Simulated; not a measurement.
# The stack of stanene under honeycomb InSb, upper layer turned by 180° between two gates, part 3 of 4

How does the stack of stanene under honeycomb InSb, upper layer turned by 180° take up charge from its gate?

Plane-wave DFT, PBE-D3(BJ), built-in PAW.

So far. Step 7 (Gated layer, added electrons -7×10¹³ per cm²): Against the uncharged case this takes -2.38 V.

### Step 8. Gated layer, added electrons -11×10¹³ per cm²

input.yaml

```yaml
crystal:
  lattice:
    - [4.7198663252, 0.0, 0.0]
    - [-2.3599331626, 4.0875241401, 0.0]
    - [0.0, 0.0, 38.897897272]
  atoms:
    - { symbol: Sn, position: [0.6666666667, 0.3333333333, 0.4447541182] }
    - { symbol: Sn, position: [0.3333333333, 0.6666666667, 0.4721718023] }
    - { symbol: Sb, position: [0.6666666667, 0.3333333333, 0.5297387108] }
    - { symbol: In, position: [0.0, 0.0, 0.5552458818] }
  periodic: [true, true, false]
  symmetry: { detect: true }
total_charge: 0.212218
kpoints:
  mp_grid: { grid: [60, 60, 1] }
  band_path:
    path: [[0, 0, 0], [0.5, 0, 0], [0.33333333, 0.33333333, 0], [0, 0, 0]]
    npoints: 16
hamiltonian:
  xc: pbe
  dispersion: d3bj
scf:
  occupations: { method: fermi_dirac, width: 0.02585 }
  convergence: { dr2_threshold: 1.0e-10 }
output:
  forces: true
  eigenvalues: true
  write_potential: true
  write_density: true
  volumetric_format: npy
external_charges:
  - { charge: 0, barrier: 10, axis: 3, height: 25.098, sigma: 0.25 }
  - { charge: -0.106109, axis: 3, height: 26.598, sigma: 0.5 }
  - { charge: 0, barrier: 10, axis: 3, height: 13.8, sigma: 0.25 }
  - { charge: -0.106109, axis: 3, height: 12.3, sigma: 0.5 }
```

The run is started by

```
> dft run input.yaml --threads 4 --pin off --max-ram 12288MiB --backend cpu --events-out ev --progress --plain --runs-dir out
```

Numbers of over 12 decimals in the logs are rounded to 6 here.

The log of the run:

```text
[...]
Crystal: 4 atoms, lattice volume = 750.440 Å³
Basis set: ecut = 420 eV, 14655 PW (Γ), exchange–correlation on 64×64×540 points (8 copies of the dense FFT grid, shifted against one another)
Bands: 34, of which v1, the nominal top of the filled ones, is band 28 counted from 1 (27 counted from 0)
Symmetry: 6 space group operations
[...]
k-points: 331 of 3600 (time reversal used)
[...]
--- Band table (eV; the first three rows and the last of 331) ---
  k-point 0: bands = [... 24 lower, -8.5860, -8.5860, -7.5792, -7.4837, -7.4837, -6.6604, -4.9428, -4.9428, ... 2 higher]
  k-point 1: bands = [... 24 lower, -8.5918, -8.5795, -7.7285, -7.4857, -7.3354, -6.6510, -5.0230, -4.9364, ... 2 higher]
  k-point 2: bands = [... 24 lower, -8.6088, -8.5627, -7.9126, -7.4917, -7.1540, -6.6220, -5.1352, -4.9172, ... 2 higher]
  k-point 330: bands = [... 24 lower, -10.4969, -10.1846, -9.3801, -7.3196, -7.0220, -6.1405, -3.5996, -3.5268, ... 2 higher]
[key lines of the parts left out:]
SCF converged after 12 iterations
Free energy (F): -24129.340084 eV
Fermi energy:    -7.418579 eV
```

Run time: 7 min. Hardware: 4 threads of Arm Neoverse V1, shared host; peak memory 5.3 GiB; 28 min of CPU time.

Running mean over a fixed 2.7 Å (it still follows the layers) of the planar mean; beyond a gate it holds the 10 eV model barrier. Electron's electrostatic potential energy less the Fermi level against z:

| z (Å) | electron's electrostatic potential energy less the Fermi level (eV) |
| --- | --- |
| 5.0 | 17.5 |
| 7.5 | 17.5 |
| 10.0 | 17.5 |
| 12.5 | 16.5 |
| 15.0 | 5.32 |
| 17.5 | -1.28 |
| 20.0 | -2.79 |
| 22.5 | -0.399 |
| 25.0 | 10.3 |
| 27.5 | 17.2 |
| 30.0 | 17.3 |
| 32.5 | 17.3 |
| 35.0 | 17.3 |

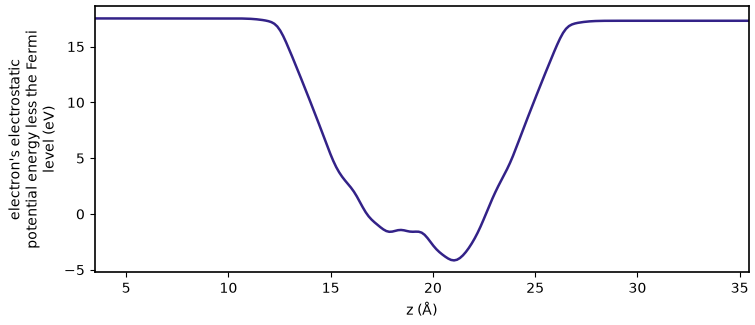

Electron's electrostatic potential energy less the Fermi level against z.

Against the uncharged case this takes -3.74 V.

### Step 9. Gated layer, added electrons 2×10¹³ per cm²

input.yaml, the sections that differ from step 8:

```yaml
total_charge: -0.038586
output:
  forces: true
  eigenvalues: true
  dos: { projected: true, e_range: [-3, 3], de: 0.01 }
  write_potential: true
  write_density: true
  volumetric_format: npy
  elf: true
external_charges:
  - { charge: 0, barrier: 10, axis: 3, height: 25.098, sigma: 0.25 }
  - { charge: 0.019293, axis: 3, height: 26.598, sigma: 0.5 }
  - { charge: 0, barrier: 10, axis: 3, height: 13.8, sigma: 0.25 }
  - { charge: 0.019293, axis: 3, height: 12.3, sigma: 0.5 }
# crystal, kpoints, hamiltonian, scf: as in step 8
```

The log of the run:

```text
[...]
Crystal: 4 atoms, lattice volume = 750.440 Å³
Basis set: ecut = 420 eV, 14655 PW (Γ), exchange–correlation on 64×64×540 points (8 copies of the dense FFT grid, shifted against one another)
Bands: 34, of which v1, the nominal top of the filled ones, is band 28 counted from 1 (27 counted from 0)
Symmetry: 6 space group operations
[...]
k-points: 331 of 3600 (time reversal used)
[...]
--- Band table (eV; the first three rows and the last of 331) ---
  k-point 0: bands = [... 24 lower, -4.2745, -4.2745, -3.3235, -3.1850, -3.1850, -2.5738, -0.9270, -0.6622, ... 2 higher]
  k-point 1: bands = [... 24 lower, -4.2803, -4.2703, -3.4543, -3.1870, -3.0596, -2.5591, -0.9419, -0.6707, ... 2 higher]
  k-point 2: bands = [... 24 lower, -4.2973, -4.2600, -3.6347, -3.1933, -2.8970, -2.5131, -0.9879, -0.6856, ... 2 higher]
  k-point 330: bands = [... 24 lower, -6.2008, -5.9078, -5.1513, -3.0896, -2.8578, -2.0111, 0.5058, 0.5193, ... 2 higher]
[key lines of the parts left out:]
SCF converged after 12 iterations
Free energy (F): -24130.617329 eV
Fermi energy:    -2.980397 eV
```

The job ended after 6.7 min (4 threads; peak memory 5.3 GiB; 27 min of CPU time).

The density of states has structure finer than the step of the table below, so its rows give means over 0.25 eV, whole bins alone (the curve runs from -3 to 1.99 eV). Peaks (eV: height): -2.830: 13.4, -2.620: 5.92, -1.050: 5.86, 0.200: 7.09, 0.830: 8.02, 0.970: 6.23, 1.980: 5.31.

The density of states by energy, zero at the Fermi level; means over each step:

```
energy (eV)  density of states (states/eV a cell)
      -2.75                                  5.21
      -2.50                                  4.51
      -2.25                                  2.63
      -2.00                                  1.80
      -1.75                                  1.64
      -1.50                                  2.01
      -1.25                                  1.57
      -1.00                                  3.59
      -0.75                                  1.65
      -0.50                                  2.91
      -0.25                                  2.19
       0.00                                  1.26
       0.25                                  4.12
       0.50                                  2.32
       0.75                                  1.85
       1.00                                  2.99
       1.25                                  2.40
       1.50                                  1.73
       1.75                                  2.09
```

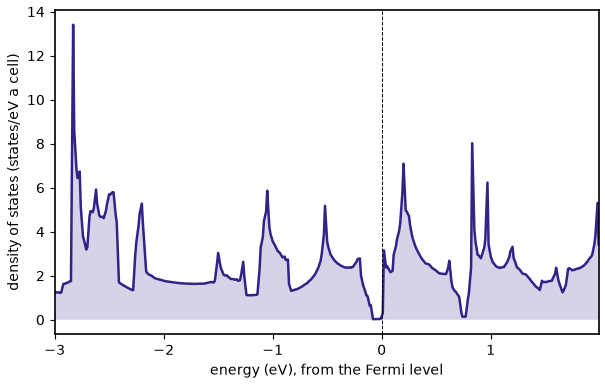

Density of states, plotted against energy.

Against the uncharged case this takes +0.69 V.

### Step 10. Gated layer, added electrons 6×10¹³ per cm²

Edit input.yaml of step 9 so:

```diff
@@ -12,3 +12,3 @@
   symmetry: { detect: true }
-total_charge: -0.038586
+total_charge: -0.115756
 kpoints:
@@ -34,4 +34,4 @@
   - { charge: 0, barrier: 10, axis: 3, height: 25.098, sigma: 0.25 }
-  - { charge: 0.019293, axis: 3, height: 26.598, sigma: 0.5 }
+  - { charge: 0.057878, axis: 3, height: 26.598, sigma: 0.5 }
   - { charge: 0, barrier: 10, axis: 3, height: 13.8, sigma: 0.25 }
-  - { charge: 0.019293, axis: 3, height: 12.3, sigma: 0.5 }
+  - { charge: 0.057878, axis: 3, height: 12.3, sigma: 0.5 }
```

The log of the run:

```text
[...]
Crystal: 4 atoms, lattice volume = 750.440 Å³
Basis set: ecut = 420 eV, 14655 PW (Γ), exchange–correlation on 64×64×540 points (8 copies of the dense FFT grid, shifted against one another)
Bands: 34, of which v1, the nominal top of the filled ones, is band 28 counted from 1 (27 counted from 0)
Symmetry: 6 space group operations
[...]
k-points: 331 of 3600 (time reversal used)
[...]
--- Band table (eV; the first three rows and the last of 331) ---
  k-point 0: bands = [... 24 lower, -3.0004, -3.0004, -2.0683, -1.9138, -1.9138, -1.3683, 0.2059, 0.6043, ... 2 higher]
  k-point 1: bands = [... 24 lower, -3.0061, -2.9971, -2.1922, -1.9159, -1.7977, -1.3509, 0.1996, 0.5838, ... 2 higher]
  k-point 2: bands = [... 24 lower, -3.0232, -2.9892, -2.3705, -1.9222, -1.6453, -1.2959, 0.1775, 0.5388, ... 2 higher]
  k-point 330: bands = [... 24 lower, -4.9338, -4.6407, -3.8987, -1.8434, -1.6261, -0.7919, 1.6809, 1.7238, ... 2 higher]
[key lines of the parts left out:]
SCF converged after 13 iterations
Free energy (F): -24130.805102 eV
Fermi energy:    -1.692923 eV
```

The job ended after 8 min (4 threads; peak memory 5.3 GiB).

Against the uncharged case this takes +1.98 V.

### Step 11. The series together

This step: plane-wave DFT, PBE-D3(BJ), built-in PAW; charging by gates.

The potential behind each gate is read from every run and counted from the uncharged case.

Voltage on the gate against the layer's Fermi level, from the uncharged case, mean of the two gates. Gate voltage against added electrons:

| added electrons (10¹³ per cm²) | gate voltage (V) |
| --- | --- |
| -11.00 | -3.74 |
| -7.00 | -2.38 |
| -4.00 | -1.37 |
| -2.00 | -0.694 |
| -1.00 | -0.353 |
| 0.00 | 0 |
| 2.00 | 0.693 |
| 6.00 | 1.98 |

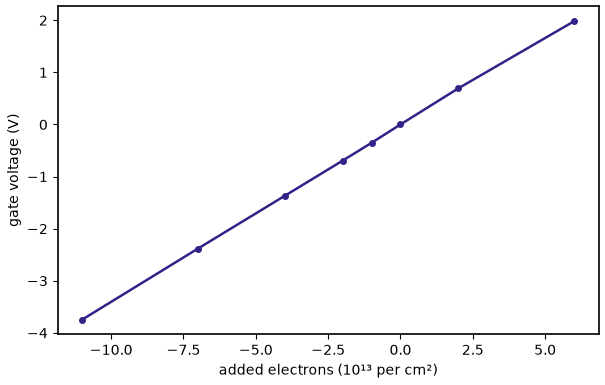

Gate voltage against added electrons.

Charge step over voltage step between neighbouring densities. Total capacitance against added electrons:

| added electrons (10¹³ per cm²) | total capacitance (µF/cm²) |
| --- | --- |
| -9.00 | 4.70 |
| -5.50 | 4.75 |
| -3.00 | 4.74 |
| -1.50 | 4.69 |
| -0.50 | 4.54 |
| 1.00 | 4.62 |
| 4.00 | 4.98 |

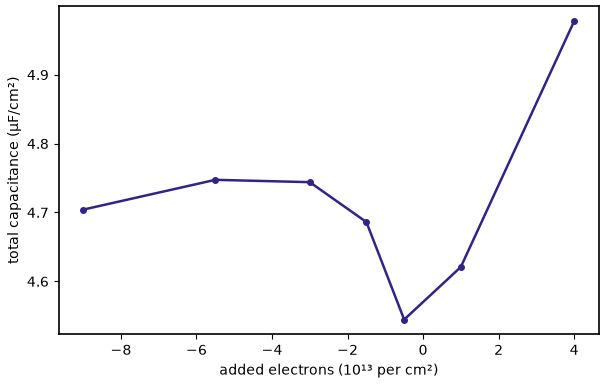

Total capacitance, plotted against added electrons.

By hand: 10¹³ electrons per cm² are 0.001 e/Å², which by Gauss's law end a field of 0.181 V/Å. At 11×10¹³ holes per cm², shared by two gates, the field towards a gate is 0.995 V/Å, which over the 5 Å from the outer atoms would drop 4.98 V; the run needs 3.74 V.

### Step 12. The same run with other settings

This step: plane-wave DFT, PBE-D3(BJ), built-in PAW.

A run with a changed input: it repeats the earlier run at -1 × 10¹³ added electrons per cm² with kpoints.mp_grid.grid from [60, 60, 1] to [6, 6, 1].

input.yaml, the sections that differ from step 10:

```yaml
total_charge: 0.019292
kpoints:
  mp_grid: { grid: [6, 6, 1] }
  band_path:
    path: [[0, 0, 0], [0.5, 0, 0], [0.33333333, 0.33333333, 0], [0, 0, 0]]
    npoints: 16
output:
  forces: true
  eigenvalues: true
  write_potential: true
  write_density: true
  volumetric_format: npy
external_charges:
  - { charge: 0, barrier: 10, axis: 3, height: 25.098, sigma: 0.25 }
  - { charge: -0.009646, axis: 3, height: 26.598, sigma: 0.5 }
  - { charge: 0, barrier: 10, axis: 3, height: 13.8, sigma: 0.25 }
  - { charge: -0.009646, axis: 3, height: 12.3, sigma: 0.5 }
# crystal, hamiltonian, scf: as in step 10
```

The log of the run:

```text
[...]
Crystal: 4 atoms, lattice volume = 750.440 Å³
Basis set: ecut = 420 eV, 14655 PW (Γ), exchange–correlation on 64×64×540 points (8 copies of the dense FFT grid, shifted against one another)
Bands: 34, of which v1, the nominal top of the filled ones, is band 28 counted from 1 (27 counted from 0)
Symmetry: 6 space group operations
[...]
k-points: 7 of 36 (time reversal used)
[...]
SCF iter  12: F=-24130.396241 eV  HF=-24130.396241 eV  |F-HF|=1.80e-9  |Δ(HF+E_count)|=   2.07e-9  Δρ=6.13e-8  dr2=3.82e-11  ethr=1.00e-12  ⟨swp⟩=21.7  Hψ=1995  notcnv=0
SCF 1 converged in 12 iterations: F = -24130.396241 eV  dr2 = 3.82e-11
[...]
SCF converged after 12 iterations
Free energy (F): -24130.396241 eV
[...]
Internal energy: -24130.393740 eV  (E = F + TS)
E sigma→0 (E₀):  -24130.394991 eV
Entropy (-TS):   -0.002501 eV (-0.625 meV/atom)
Fermi energy:    -4.049240 eV
[...]
--- Forces (eV/Å), atoms and charges each counted from 1 ---
  atom   1  Sn     0.00000000    -0.00000000     0.06950084
  atom   2  Sn     0.00000000     0.00000000    -0.07463060
  atom   3  Sb     0.00000000     0.00000000     0.05678619
  atom   4  In     0.00000000    -0.00000000    -0.05457615
  external charge   1     0.00000000     0.00000000     0.02305289
  external charge   2     0.00000000     0.00000000    -0.00043703
  external charge   3     0.00000000     0.00000000    -0.02013176
  external charge   4     0.00000000     0.00000000     0.00043690
  max |Σ_I F_I| component, the external charges' with the atoms': 1.27e-6 eV/Å
--- Band table (eV; the first three rows and the last of 7) ---
  k-point 0: bands = [... 24 lower, -5.2332, -5.2332, -4.2641, -4.1362, -4.1362, -3.4851, -1.8001, -1.6134, ... 2 higher]
  k-point 1: bands = [... 24 lower, -6.1009, -5.6603, -4.8493, -4.3620, -3.3155, -2.7604, -2.2152, -1.6152, ... 2 higher]
  k-point 2: bands = [... 24 lower, -6.7442, -6.2330, -4.9153, -4.8076, -3.8704, -2.9410, -2.0619, -1.5411, ... 2 higher]
  k-point 6: bands = [... 24 lower, -7.1613, -6.8525, -6.0916, -4.0332, -3.7970, -2.9268, -0.3955, -0.3875, ... 2 higher]
```

The job ended after 22 s (4 threads; peak memory 1.4 GiB).

```csv
quantity,this run,earlier run,difference
"potential beyond the upper barrier and gate, less the barrier, from the Fermi level (eV)",3.978,3.964,0.014
```

It moves by +0.0135 eV.

The change shows in the results, which are not taken further.

### Step 13. Varying the input

Another changed input: it repeats the earlier run at -1 × 10¹³ added electrons per cm² with kpoints.mp_grid.grid from [60, 60, 1] to [12, 12, 1].

Edit input.yaml of step 12 so:

```diff
@@ -14,3 +14,3 @@
 kpoints:
-  mp_grid: { grid: [6, 6, 1] }
+  mp_grid: { grid: [12, 12, 1] }
   band_path:
```

The log of the run:

```text
[...]
Crystal: 4 atoms, lattice volume = 750.440 Å³
Basis set: ecut = 420 eV, 14655 PW (Γ), exchange–correlation on 64×64×540 points (8 copies of the dense FFT grid, shifted against one another)
Bands: 34, of which v1, the nominal top of the filled ones, is band 28 counted from 1 (27 counted from 0)
Symmetry: 6 space group operations
[...]
k-points: 19 of 144 (time reversal used)
[...]
SCF iter  12: F=-24130.413095 eV  HF=-24130.413095 eV  |F-HF|=1.56e-9  |Δ(HF+E_count)|=   2.92e-9  Δρ=6.53e-8  dr2=3.21e-11  ethr=1.00e-12  ⟨swp⟩=25.7  Hψ=5713  notcnv=0
SCF 1 converged in 12 iterations: F = -24130.413095 eV  dr2 = 3.21e-11
[...]
SCF converged after 12 iterations
Free energy (F): -24130.413095 eV
[...]
Internal energy: -24130.410986 eV  (E = F + TS)
E sigma→0 (E₀):  -24130.412040 eV
Entropy (-TS):   -0.002110 eV (-0.527 meV/atom)
Fermi energy:    -4.036526 eV
[...]
--- Forces (eV/Å), atoms and charges each counted from 1 ---
  atom   1  Sn     0.00000000    -0.00000000     0.00908978
  atom   2  Sn     0.00000000     0.00000000     0.00378237
  atom   3  Sb     0.00000000     0.00000000     0.01568295
  atom   4  In     0.00000000    -0.00000000    -0.03150935
  external charge   1     0.00000000     0.00000000     0.02282360
  external charge   2     0.00000000     0.00000000    -0.00043702
  external charge   3     0.00000000     0.00000000    -0.01986847
  external charge   4     0.00000000     0.00000000     0.00043689
  max |Σ_I F_I| component, the external charges' with the atoms': 7.38e-7 eV/Å
--- Band table (eV; the first three rows and the last of 19) ---
  k-point 0: bands = [... 24 lower, -5.2435, -5.2435, -4.2787, -4.1512, -4.1512, -3.4924, -1.8018, -1.6252, ... 2 higher]
  k-point 1: bands = [... 24 lower, -5.3756, -5.3161, -4.9777, -4.2058, -3.4786, -3.1354, -2.1890, -1.5527, ... 2 higher]
  k-point 2: bands = [... 24 lower, -6.1128, -5.6704, -4.8581, -4.3771, -3.3260, -2.7699, -2.2234, -1.6226, ... 2 higher]
  k-point 18: bands = [... 24 lower, -7.1664, -6.8700, -6.1029, -4.0400, -3.7969, -2.9388, -0.4025, -0.3945, ... 2 higher]
```

The job ended after 37 s (4 threads; peak memory 1.4 GiB; 2.5 min of CPU time).

| quantity | this run | earlier run | difference |
| --- | --- | --- | --- |
| potential beyond the upper barrier and gate, less the barrier, from the Fermi level (eV) | 3.974 | 3.964 | 0.010 |

It moves by +0.0101 eV.

The change shows in the results, which are not taken further.

### Step 14. The same run with other settings

Another changed input: it repeats the earlier run at -1 × 10¹³ added electrons per cm² with kpoints.mp_grid.grid from [60, 60, 1] to [24, 24, 1].

Edit input.yaml of step 13 so:

```diff
@@ -14,3 +14,3 @@
 kpoints:
-  mp_grid: { grid: [12, 12, 1] }
+  mp_grid: { grid: [24, 24, 1] }
   band_path:
```

The log of the run:

```text
[...]
Crystal: 4 atoms, lattice volume = 750.440 Å³
Basis set: ecut = 420 eV, 14655 PW (Γ), exchange–correlation on 64×64×540 points (8 copies of the dense FFT grid, shifted against one another)
Bands: 34, of which v1, the nominal top of the filled ones, is band 28 counted from 1 (27 counted from 0)
Symmetry: 6 space group operations
[...]
k-points: 61 of 576 (time reversal used)
[...]
SCF iter  12: F=-24130.414206 eV  HF=-24130.414206 eV  |F-HF|=1.38e-9  |Δ(HF+E_count)|=   6.64e-9  Δρ=5.32e-8  dr2=2.41e-11  ethr=1.00e-12  ⟨swp⟩=26.5  Hψ=18412  notcnv=0
SCF 1 converged in 12 iterations: F = -24130.414206 eV  dr2 = 2.41e-11
[...]
SCF converged after 12 iterations
Free energy (F): -24130.414206 eV
[...]
Internal energy: -24130.412420 eV  (E = F + TS)
E sigma→0 (E₀):  -24130.413313 eV
Entropy (-TS):   -0.001786 eV (-0.447 meV/atom)
Fermi energy:    -4.029612 eV
[...]
--- Forces (eV/Å), atoms and charges each counted from 1 ---
  atom   1  Sn     0.00000000    -0.00000000    -0.00773686
  atom   2  Sn     0.00000000     0.00000000     0.01581193
  atom   3  Sb     0.00000000     0.00000000     0.01586369
  atom   4  In     0.00000000    -0.00000000    -0.02688320
  external charge   1     0.00000000     0.00000000     0.02280415
  external charge   2     0.00000000     0.00000000    -0.00043702
  external charge   3     0.00000000     0.00000000    -0.01985900
  external charge   4     0.00000000     0.00000000     0.00043689
  max |Σ_I F_I| component, the external charges' with the atoms': 5.72e-7 eV/Å
--- Band table (eV; the first three rows and the last of 61) ---
  k-point 0: bands = [... 24 lower, -5.2479, -5.2479, -4.2835, -4.1558, -4.1558, -3.4956, -1.8037, -1.6291, ... 2 higher]
  k-point 1: bands = [... 24 lower, -5.2832, -5.2248, -4.6898, -4.1688, -3.7773, -3.4096, -1.9455, -1.6002, ... 2 higher]
  k-point 2: bands = [... 24 lower, -5.3800, -5.3204, -4.9821, -4.2105, -3.4829, -3.1392, -2.1916, -1.5555, ... 2 higher]
  k-point 60: bands = [... 24 lower, -7.1696, -6.8748, -6.1072, -4.0423, -3.7993, -2.9428, -0.4060, -0.3973, ... 2 higher]
```

Wall time 90 s (4 threads); peak memory 1.8 GiB; 5.9 min of CPU time.

```csv
quantity,this run,earlier run,difference
"potential beyond the upper barrier and gate, less the barrier, from the Fermi level (eV)",3.968,3.964,0.0033
```

Nothing in the table moves by 0.01 in its unit.

The change did no harm here.

(Part 3 of 4 ends here.)

[Logs are printed without paths, hosts, clocks, repeated set-up lines and the standing remarks that a program may print on its own settings, such as how far it seeks lower states.]

[Hosts, paths, dates, database ids (printed as entryN), source tags and the programs' standing remarks are cut or masked in the printed files.]

[Maps of the electrostatic potential energy from the program leave out the sawtooth potential of an applied field or a dipole correction, so their vacuum need not be flat; planar profiles and work functions include it.]
